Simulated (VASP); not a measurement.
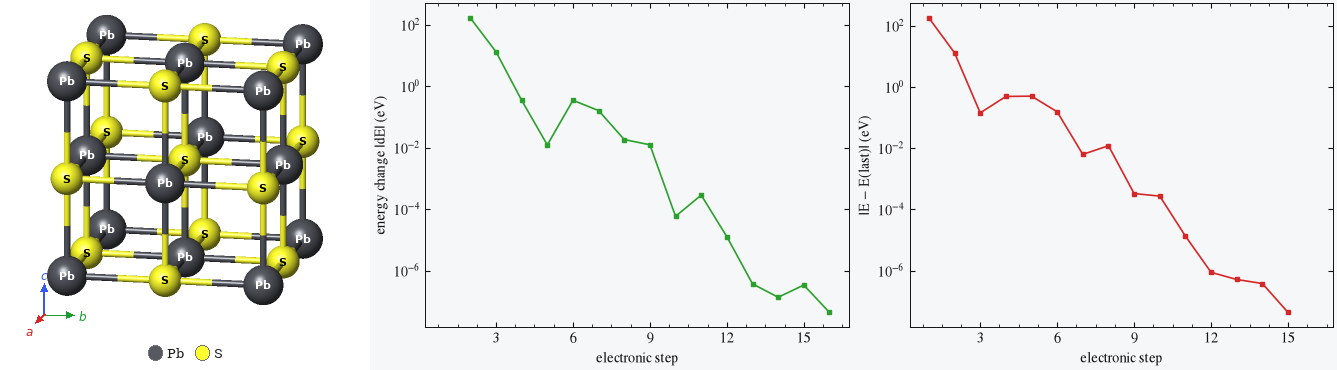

Beside the plot: the structure in its conventional cell.

The plot shows the electronic steps of a calculation: energy change |dE|, distance of the free energy from its last value.

PbS (2 atoms in the cell), run with VASP.

INCAR
```
SIGMA = 0.020000
EDIFF = 1.00e-07
GGA = PE
PREC = Accurate
IBRION = -1
ISIF = 2
ISMEAR = -1
NBANDS = 17
NSW = 0
LASPH = .TRUE.
LCHARG = .FALSE.
LWAVE = .FALSE.
LREAL = .FALSE.
AMIX = 0.2
ENCUT = 600
NELMDL = 0
NELM = 85
```

KPOINTS
```
KPOINTS created by Atomic Simulation Environment
0
Gamma
8 8 8
0 0 0
```

POSCAR
```
Pb S
 1.0000000000000000
     0.0000000000000000    2.9872326761987287    2.9872326761987287
     2.9872326761987287   -0.0000000000000000    2.9872326761987287
     2.9872326761987287    2.9872326761987287   -0.0000000000000000
 Pb  S
   1   1
Cartesian
  0.0000000000000000  0.0000000000000000  0.0000000000000000
  2.9872326761987287  2.9872326761987287  2.9872326761987287
```

Did the calculation converge?

The run converged; it took 16 steps. The energy change falls unevenly and jumps up by a factor of two or more 3 times on the way down, most sharply at step 6 (by a factor of about 30). The jump at step 6 comes where the charge density, held fixed for the first 5 steps, starts to be updated.

What is the energy change at the start and at the end?

It starts near 200 and ends near 4 × 10⁻⁸ eV.

The VASP run behind this (2 atoms in its input) took 30 s of wall time on one MPI rank of Intel Xeon Platinum 8488C. Command: `mpirun -np 1 vasp_std`. The host was shared, so the time is rough.
